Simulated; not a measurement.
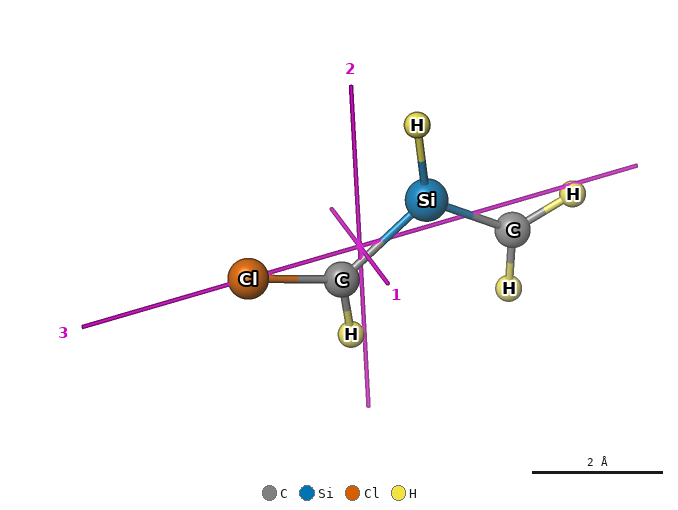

The three principal axes of inertia are drawn and numbered. Atoms fade into the background with distance from the viewer. Charge +1, singlet. The computed structure is the end point of a PBE0-D4/def2-TZVP optimisation. No frequency run is at hand to confirm it as a minimum. Masses are those of the most abundant isotopes; constants are for the rigid equilibrium geometry.

Question: Which line is the a axis (least moment of inertia), which b and which c?

Answer: a is line 3, b is line 2, c is line 1; the moments are 23.1, 260, 283 u Å².

Question: Classify the rotor and give the rotational constants (cm⁻¹).

Answer: An asymmetric top (Cs): A = 0.731, B = 0.0649, C = 0.0596 cm⁻¹. Ray's parameter κ is −0.98, close to the prolate limit.

Cost: the PBE0-D4/def2-TZVP run behind this (8 atoms in its input) took 13 s of wall time on 2 threads of AMD EPYC 9B45. The host was shared with other jobs. The program was a development build.
